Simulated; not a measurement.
## Electronic structure of CH$_{4}$FNSi (SMILES FC=N[SiH3]) in real space

The calculation's input:

```
crystal:
  periodic: [false, false, false]
  atoms:
    - {symbol: F, position_ang: [-1.624323, -1.628465, 1.464273]}
    - {symbol: C, position_ang: [-0.723534, -0.749703, 1.017111]}
    - {symbol: N, position_ang: [-0.565331, -0.551133, -0.190908]}
    - {symbol: Si, position_ang: [0.567732, 0.559295, -0.893658]}
    - {symbol: H, position_ang: [-0.212270, -0.294475, 1.871681]}
    - {symbol: H, position_ang: [-0.194239, 1.538723, -1.703525]}
    - {symbol: H, position_ang: [1.359792, 1.281854, 0.144004]}
    - {symbol: H, position_ang: [1.484272, -0.213096, -1.764976]}
basis:
  gaussian: {orbitals: def2-TZVPP}
hamiltonian: {xc: pbe0, dispersion: d4}
output: {orbitals: {seedname: orbitals}}
```

Launched as:

```sh
dft run in.yaml --threads 2 --pin off --events-out ev --progress --plain --max-ram 4352MiB
```

Geometry: PBE0-D4/def2-TZVP.

Method: RKS PBE0-D4/def2-TZVPP.

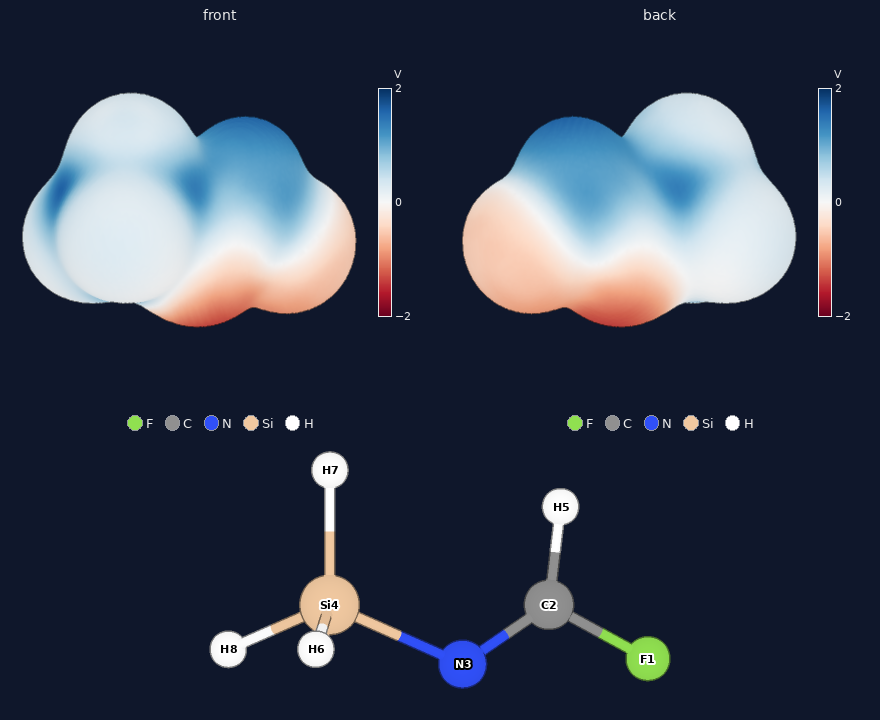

Figure 1. The molecular electrostatic potential painted on the density surface at 0.002 e/bohr³, seen from the front and from behind; red is negative and blue positive. The bare structure is drawn below in the same view.

> Which sites attract a positive test charge, and which a negative one?

A positive charge is drawn to the negative regions and a negative charge to the positive ones. The most negative region (about −1.3 V) lies over N3, the most positive (about +1.6 V) over Si4 and H5. N3 is a likely acceptor of a hydrogen bond.

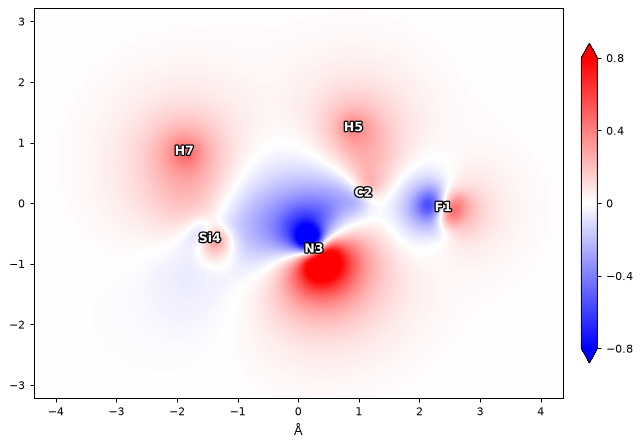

Figure 2. One frontier orbital on the plane of atoms N3, Si4 and H7 (values in Å⁻³ᐟ²; the overall sign is arbitrary).

> Which orbital is it: HOMO or LUMO?

The HOMO, at −8.25 eV. It lies mainly on N3 (about 55 %), Si4 (about 10 %), C2 (about 10 %) and H7 (about 10 %).

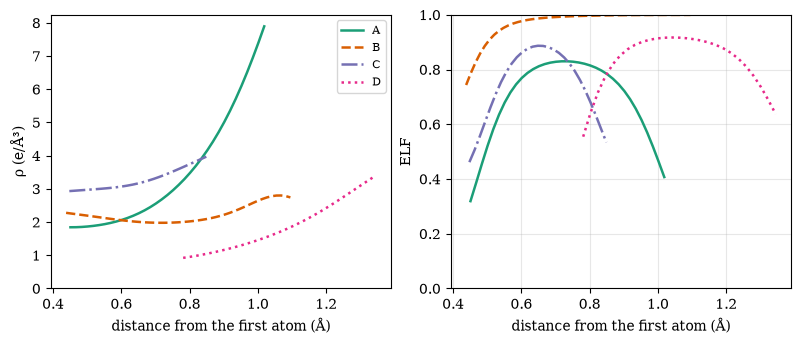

Figure 3. Total electron density and electron localisation function along straight lines between neighbouring atoms. The curves leave out the atomic cores.

> Which curve belongs to which contact (C–F, C–H, C–N and Si–N)? The first atom named is at distance zero.

Curve A: C–F (1.34 Å): ρ is about 2.4 e/Å³ halfway; the ELF peaks at about 0.85 between the atoms: a shared but strongly polarised pair. Curve B: C–H (1.09 Å): ρ at the midpoint is about 2.1 e/Å³; the ELF climbs to about 1 towards the hydrogen, as it does in any bond to H; an ordinary covalent bond to hydrogen. Curve C: C–N (1.23 Å): ρ at the midpoint is about 3.1 e/Å³; the ELF peaks at about 0.90 between the atoms: a multiple bond. Curve D: Si–N (1.74 Å): the density is about 1.1 e/Å³ at the midpoint; the ELF peaks at about 0.90 between the atoms: a polar covalent bond.

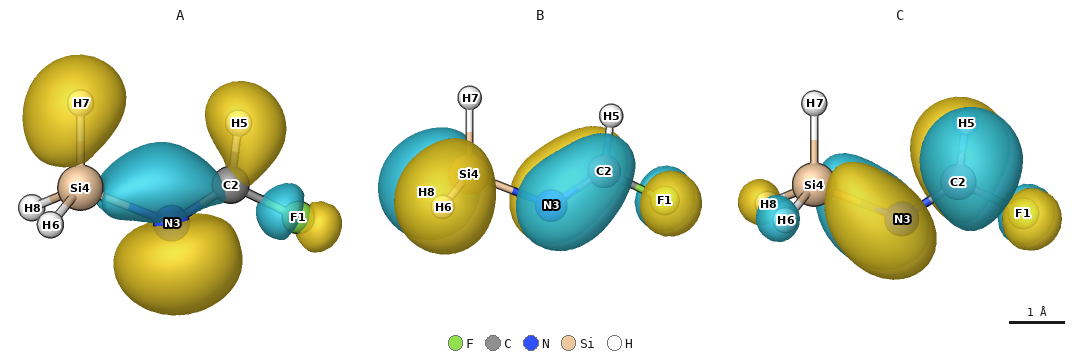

Figure 4. Three frontier orbitals at ±0.1 Å⁻³ᐟ² (yellow and cyan are the two phases), in no order.

> Order the three orbitals by energy and name them.

B is the HOMO−1 (−9.15 eV). Its weight (Hirshfeld) is mainly on N3 (about 25 %), Si4 (about 20 %), C2 (about 15 %), H6 (about 15 %), H8 (about 15 %) and F1 (about 10 %). A is the HOMO (−8.25 eV). It lies mainly on N3 (about 55 %), Si4 (about 10 %), C2 (about 10 %) and H7 (about 10 %). C is the LUMO (−0.64 eV). It lies mainly on C2 (about 45 %), N3 (about 30 %), Si4 (about 10 %), F1 (about 10 %) and H5 (about 5 %); π-antibonding (π*) across C2–N3.

> What is the HOMO–LUMO gap?

7.61 eV between the orbital energies.

A run of the PBE0-D4/def2-TZVPP single point behind this (8 atoms in its input) took 1.7 s of wall time on 2 threads of AMD EPYC 9R14. The host was shared, and the program was a development build.
